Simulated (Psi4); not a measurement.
Geometry relaxation of AlN2H5S (part 1 of 4)

- system: AlN2H5S, SMILES [NH2][Al]([NH2])[SH]
- method: PBE0/def2-TZVP, RKS, dispersion D4 (Psi4 1.11)

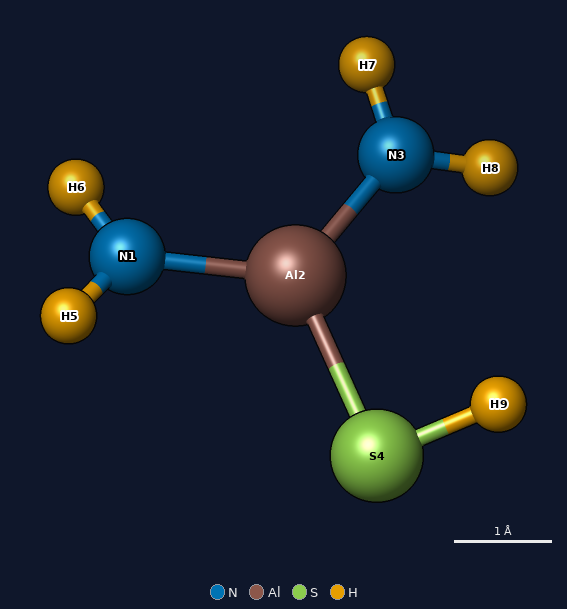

**Figure 1.** The starting structure (ball-and-stick view, seen at a tilt; atoms are numbered from 1 in the order of the input). Sticks mark near contacts.

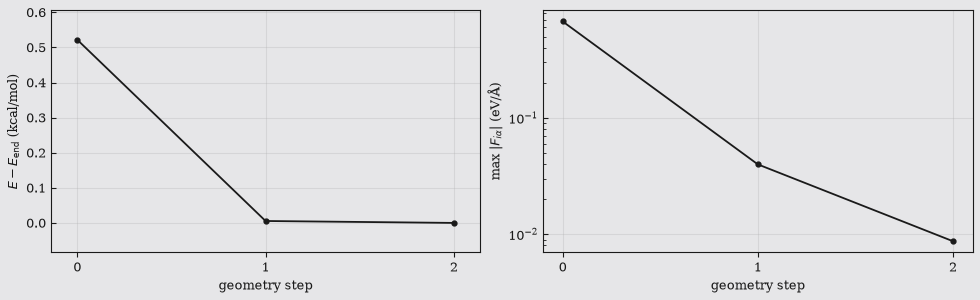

**Figure 2.** Progress of the relaxation, step by step (steps are counted from 0).

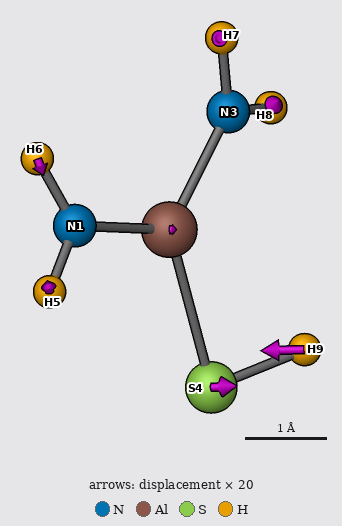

**Figure 3.** The starting structure with the displacements as pink arrows, magnified 20 times (ball-and-stick view, seen at a tilt). The two geometries are laid on each other by the best rigid fit. The atom that moves furthest after the best rigid fit is H9 (0.028 Å). Largest moves by element: H 0.028 Å, S 0.018 Å, Al 0.005 Å, N 0.003 Å. Among the contacts that change: S4–H9 1.379 → 1.344 Å, N3–H8 1.016 → 1.006 Å, N1–H5 1.014 → 1.006 Å. After 2 geometry steps the energy has fallen by 0.52 kcal/mol. Largest force component: 0.68 eV/Å at the start, 0.0087 eV/Å at the end. (Atoms are counted from 1 in the order of the input.)

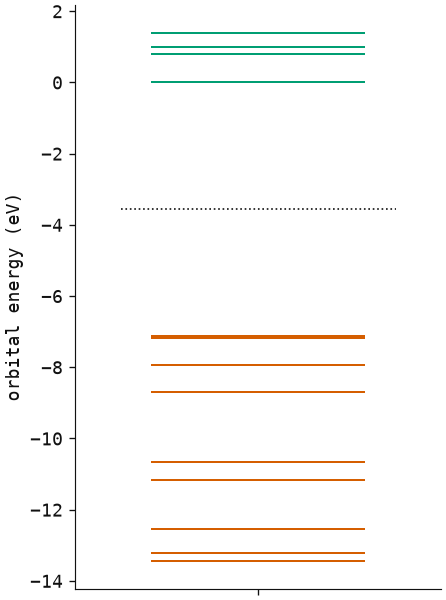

**Figure 4.** Orbital energies near the frontier; the dotted line parts filled from empty levels, and levels within 0.02 eV of each other stand side by side. Highest filled −7.12 eV, lowest empty 0.02 eV, 7.14 eV apart.

The input and output of the run follow.

## Input (job.dat)
```
memory 4400 mb

molecule {
  0 1
  N     -0.214455     1.198866    -1.338651
  Al    -0.211246     0.071260     0.017230
  N      1.223021    -0.865761     0.442786
  S     -2.065638    -0.138147     1.164529
  H     -0.954393     1.870614    -1.510376
  H      0.499656     1.254760    -2.057320
  H      2.145645    -0.713543     0.053608
  H      1.226845    -1.654533     1.082448
  H     -1.416799    -0.698578     2.244682
  units angstrom
  symmetry c1
}

set basis def2-TZVP
set scf_type df
set geom_maxiter 50
set max_force_g_convergence 0.0002

energy_value, wavefunction = optimize('pbe0-d4', return_wfn=True)
```

Run as:
```bash
psi4 job.dat job.out -n 2
```

## The program's output
```
Psi4 1.11 release

gradient() will perform analytic gradient computation.

   => Loading Basis Set <=

    Name: DEF2-TZVP
    Role: ORBITAL
    Keyword: BASIS

   => PBE0-D4(BJ,EEQ)ATM: Empirical Dispersion <=

        a1 =       0.400856
        a2 =       5.029288
       alp =      16.000000
        s6 =       1.000000
        s8 =       1.200655
        s9 =       1.000000
        ga =       3.000000
        gc =       2.000000
        wf =       6.000000

         ---------------------------------------------------------
                                   SCF
                              RKS Reference
                        2 Threads,   4196 MiB Core
         ---------------------------------------------------------

  ==> Geometry <==

    Molecular point group: c1
    Full point group: C1

    Geometry (in Angstrom), charge = 0, multiplicity = 1:

       Center              X                  Y                   Z               Mass
    ------------   -----------------  -----------------  -----------------  -----------------
         N            0.395408317272     1.174631660391    -1.610002242061    14.003074004430
         AL           0.398617317272     0.047025660391    -0.254121242061    26.981538530000
         N            1.832884317272    -0.889995339609     0.171434757939    14.003074004430
         S           -1.455774682728    -0.162381339609     0.893177757939    31.972071174400
         H           -0.344529682728     1.846379660391    -1.781727242061     1.007825032230
         H            1.109519317272     1.230525660391    -2.328671242061     1.007825032230
         H            2.755508317272    -0.737777339609    -0.217743242061     1.007825032230
         H            1.836708317272    -1.678767339609     0.811096757939     1.007825032230
         H           -0.806935682728    -0.722812339609     1.973330757939     1.007825032230

  Running in c1 symmetry.

  Rotational constants: A =      0.19606  B =      0.10148  C =      0.06703 [cm^-1]
  Rotational constants: A =   5877.64308  B =   3042.21290  C =   2009.56742 [MHz]
  Nuclear repulsion =  198.734167219459266

  Charge       = 0
  Multiplicity = 1
  Electrons    = 48
  Nalpha       = 24
  Nbeta        = 24

  ==> Algorithm <==

  SCF Algorithm Type is DF.
  DIIS enabled.
  MOM disabled.
  Fractional occupation disabled.
  Guess Type is SAD.
  Energy threshold   = 1.00e-08
  Density threshold  = 1.00e-08
  Integral threshold = 1.00e-12

  ==> Primary Basis <==

  Basis Set: DEF2-TZVP
    Blend: DEF2-TZVP
    Number of shells: 68
    Number of basis functions: 166
    Number of Cartesian functions: 186
    Spherical Harmonics?: true
    Max angular momentum: 3

  ==> DFT Potential <==

   => LibXC <=

    Version 7.1.2

   => Composite Functional: PBE0-D4BJEEQATM <=

    PBE0-d4bjeeqatm Hyb-GGA Exchange-Correlation Functional

    Deriv               =              1
    GGA                 =           TRUE
    Meta                =          FALSE

    Exchange Hybrid     =           TRUE
    MP2 Hybrid          =          FALSE

   => Exchange Functionals <=

    0.7500   Perdew, Burke & Ernzerhof

   => Exact (HF) Exchange <=

    0.2500               HF

   => Correlation Functionals <=

    1.0000   Perdew, Burke & Ernzerhof

   => LibXC Density Thresholds  <==

    XC_HYB_GGA_XC_PBEH:  1.00E-15

   => Molecular Quadrature <=

    Radial Scheme          =       TREUTLER
    Pruning Scheme         =           NONE
    Nuclear Scheme         =       TREUTLER

    Blocking Scheme        =         OCTREE
    BS radius alpha        =              1
    Pruning alpha          =              1
    Radial Points          =             75
    Spherical Points       =            302
    Total Points           =         194918
    Total Blocks           =           1482
    Max Points             =            256
    Max Functions          =            159
    Weights Tolerance      =       1.00E-15

   => Loading Basis Set <=

    Name: (DEF2-TZVP AUX)
    Role: JKFIT
    Keyword: DF_BASIS_SCF

  ==> Integral Setup <==

  DFHelper Memory: AOs need 0.106 GiB; user supplied 2.435 GiB.
  SCF_SUBTYPE=INCORE selected. In-core MEM_DF algorithm will be used.
  Using in-core AOs.

  ==> MemDFJK: Density-Fitted J/K Matrices <==

    J tasked:                   Yes
    K tasked:                   Yes
    wK tasked:                   No
    Memory [MiB]:              2493
    Algorithm:                 Core
    Schwarz Cutoff:           1E-12
    Mask sparsity (%):       4.7467
    Fitting Condition:        1E-10

   => Auxiliary Basis Set <=

  Basis Set: (DEF2-TZVP AUX)
    Blend: DEF2-UNIVERSAL-JKFIT
    Number of shells: 156
    Number of basis functions: 500
    Number of Cartesian functions: 596
    Spherical Harmonics?: true
    Max angular momentum: 4

  Cached 100.0% of DFT collocation blocks in 0.638 [GiB].

  Minimum eigenvalue in the overlap matrix is 2.6815058245E-03.
  Reciprocal condition number of the overlap matrix is 4.2512074306E-04.
    Using symmetric orthogonalization.

  ==> Pre-Iterations <==

  SCF Guess: Superposition of Atomic Densities via on-the-fly atomic UHF (no occupation information).

   -------------------------
    Irrep   Nso     Nmo
   -------------------------
     A        166     166
   -------------------------
    Total     166     166
   -------------------------

  ==> Iterations <==

                           Total Energy        Delta E     RMS |[F,P]|

   @DF-RKS iter SAD:  -752.13046936253374   -7.52130e+02   0.00000e+00
   @DF-RKS iter   1:  -752.33352528918215   -2.03056e-01   7.54975e-03 ADIIS/DIIS
   @DF-RKS iter   2:  -751.58836122505284    7.45164e-01   9.85399e-03 ADIIS/DIIS
   @DF-RKS iter   3:  -752.93543039859151   -1.34707e+00   1.10958e-03 ADIIS/DIIS
   @DF-RKS iter   4:  -752.94958481643505   -1.41544e-02   4.21259e-04 ADIIS/DIIS
   @DF-RKS iter   5:  -752.95168754465317   -2.10273e-03   7.39359e-05 DIIS
   @DF-RKS iter   6:  -752.95175352328943   -6.59786e-05   2.04073e-05 DIIS
   @DF-RKS iter   7:  -752.95175980311069   -6.27982e-06   4.86605e-06 DIIS
   @DF-RKS iter   8:  -752.95176004262601   -2.39515e-07   2.00711e-06 DIIS
   @DF-RKS iter   9:  -752.95176008894771   -4.63217e-08   4.92935e-07 DIIS
   @DF-RKS iter  10:  -752.95176009200554   -3.05783e-09   7.67819e-08 DIIS
   @DF-RKS iter  11:  -752.95176009209547   -8.99263e-11   2.28718e-08 DIIS
   @DF-RKS iter  12:  -752.95176009210377   -8.29914e-12   2.86375e-09 DIIS
  Energy and wave function converged.

  ==> Post-Iterations <==

   Electrons on quadrature grid:
      Ntotal   =   48.0000012531 ; deviation = 1.253e-06

    Orbital Energies [Eh]
    ---------------------

    Doubly Occupied:

       1A    -89.002527     2A    -56.130211     3A    -14.350009
       4A    -14.348135     5A     -7.983238     6A     -5.919285
       7A     -5.915436     8A     -5.912846     9A     -4.162631
      10A     -2.695930    11A     -2.691727    12A     -2.689941
      13A     -0.848837    14A     -0.839514    15A     -0.722086
      16A     -0.492214    17A     -0.483867    18A     -0.458872
      19A     -0.408366    20A     -0.390103    21A     -0.319212
      22A     -0.290812    23A     -0.263201    24A     -0.261496

    Virtual:

      25A     -0.000834    26A      0.025151    27A      0.035774
      28A      0.050039    29A      0.066310    30A      0.101635
      31A      0.116209    32A      0.123069    33A      0.137391
      34A      0.164473    35A      0.188896    36A      0.191219
      37A      0.201739    38A      0.222730    39A      0.243397
      40A      0.252763    41A      0.269553    42A      0.313655
      43A      0.321136    44A      0.368785    45A      0.373722
      46A      0.405853    47A      0.411561    48A      0.455622
      49A      0.460949    50A      0.466644    51A      0.470666
      52A      0.472252    53A      0.499888    54A      0.511164
      55A      0.521240    56A      0.537932    57A      0.557240
      58A      0.573165    59A      0.594269    60A      0.604063
      61A      0.666874    62A      0.722572    63A      0.735224
      64A      0.766950    65A      0.788872    66A      0.802295
      67A      0.810382    68A      0.820397    69A      0.856804
      70A      0.890672    71A      0.933133    72A      0.942848
      73A      0.991150    74A      1.036492    75A      1.048545
      76A      1.123291    77A      1.140871    78A      1.168718
      79A      1.305076    80A      1.320459    81A      1.375178
      82A      1.423273    83A      1.460467    84A      1.471980
      85A      1.484507    86A      1.530027    87A      1.532792
      88A      1.565119    89A      1.587363    90A      1.600013
      91A      1.638702    92A      1.648572    93A      1.683181
      94A      1.737737    95A      1.744041    96A      1.768466
      97A      1.787922    98A      1.839333    99A      1.851322
     100A      1.861551   101A      1.897900   102A      1.908557
     103A      1.922727   104A      1.939375   105A      1.941692
     106A      2.022608   107A      2.045946   108A      2.074498
     109A      2.107656   110A      2.157988   111A      2.172560
     112A      2.184461   113A      2.232124   114A      2.278812
     115A      2.285420   116A      2.338301   117A      2.423733
     118A      2.444712   119A      2.479878   120A      2.628724
     121A      2.649236   122A      2.687298   123A      2.704166
     124A      2.712377   125A      2.848331   126A      2.874930
     127A      2.938491   128A      2.956529   129A      3.177895
     130A      3.202376   131A      3.339998   132A      3.342983
     133A      3.951608   134A      4.002722   135A      4.126168
     136A      4.175231   137A      4.278715   138A      4.291657
     139A      4.296094   140A      4.328577   141A      4.436656
     142A      4.461599   143A      4.646709   144A      4.694508
     145A      4.812057   146A      4.832161   147A      4.835920
     148A      4.842479   149A      5.036783   150A      5.061772
     151A      5.084645   152A      5.229168   153A      5.331457
     154A      5.332784   155A      5.698062   156A      5.703019
     157A      8.074557   158A      8.918269   159A      9.041615
     160A      9.209220   161A      9.254634   162A      9.678805
     163A      9.826716   164A     18.718504   165A     31.776673
     166A     31.817251

    Final Occupation by Irrep:
              A
    DOCC [    24 ]
    NA   [    24 ]
    NB   [    24 ]

  @DF-RKS Final Energy:  -752.95176009210377

   => Energetics <=

    Nuclear Repulsion Energy =            198.7341672194592661
    One-Electron Energy =               -1436.1295415795570989
    Two-Electron Energy =                 529.6618723799276722
    DFT Exchange-Correlation Energy =     -45.2127107931497179
    Empirical Dispersion Energy =          -0.0055473187838766
    VV10 Nonlocal Energy =                  0.0000000000000000
    Total Energy =                       -752.9517600921037683

Computation Completed

Properties will be evaluated at   0.000000,   0.000000,   0.000000 [a0]

Properties computed using the SCF density matrix

 Multipole Moments:

 ------------------------------------------------------------------------------------
     Multipole            Electronic (a.u.)      Nuclear  (a.u.)        Total (a.u.)
 ------------------------------------------------------------------------------------

 L = 1.  Multiply by 2.5417464519 to convert [e a0] to [Debye]
 Dipole X            :         -3.0377384            3.8511659            0.8134275
 Dipole Y            :          0.0562189           -0.1072709           -0.0510519
 Dipole Z            :          0.9525155           -1.1837596           -0.2312442
 Magnitude           :                                                    0.8471980

 ------------------------------------------------------------------------------------

	total time  =          6 seconds =       0.10 minutes

         ------------------------------------------------------------
                                   SCF GRAD
         ------------------------------------------------------------

  ==> Geometry <==

    Molecular point group: c1
    Full point group: C1

    Geometry (in Angstrom), charge = 0, multiplicity = 1:
```

Time and hardware: the Psi4 run behind this (9 atoms in its input) needed 20 s of wall time on 2 threads of Intel Xeon 6975P-C (Granite Rapids). The host was shared, so the time is rough.
